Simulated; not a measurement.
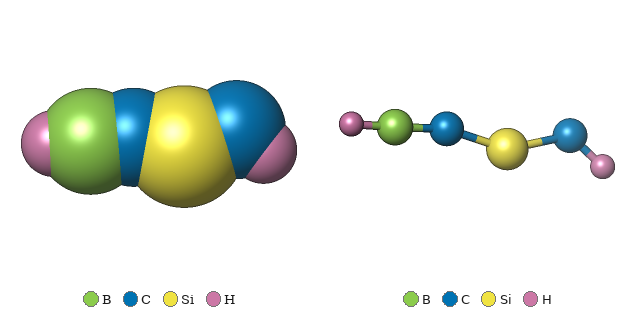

Figure made from data computed with an electronic-structure code.

Both panels show the same species.

Charge +1, singlet.

Which formula does it have?

C₂H₂BSi⁺, 6 atoms: 2 carbon, 2 hydrogen, 1 boron and 1 silicon.

How many bonds of each kind are drawn?

2 C–Si, 1 C–B, 1 B–H, 1 C–H. Sticks follow a distance rule.

The PBE0-D4/def2-TZVP run behind this (6 atoms in its input) took 21 s on 2 threads of Arm Neoverse V1. The host was shared, and the program was a development build.
